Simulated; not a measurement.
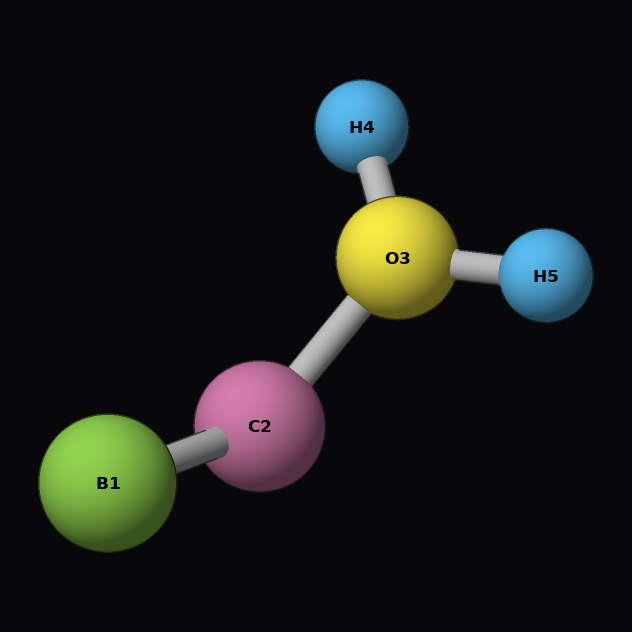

The questions are on Mulliken charges. Charge +1, singlet. Computed geometry: PBE0-D4/def2-TZVP optimisation. No frequency run is at hand to confirm it as a minimum. Properties computed with RKS PBE0-D4/def2-TZVP.

**Which atom carries the highest charge (most positive or least negative)?**

H4, H5 (0.46 e).

**And the lowest?**

O3 (−0.21 e).

Give the Mulliken charges atom by atom.

| atom | value (e) |
| --- | --- |
| B1 | 0.30 |
| C2 | −0.01 |
| O3 | −0.21 |
| H4 | 0.46 |
| H5 | 0.46 |

Mulliken values depend strongly on the basis set and can even reverse the polarity of a bond.

The PBE0-D4/def2-TZVP run behind this (5 atoms in its input) took 8 s on 2 threads of Arm Neoverse V1. The host was shared, so the time is rough. The program was a development build.
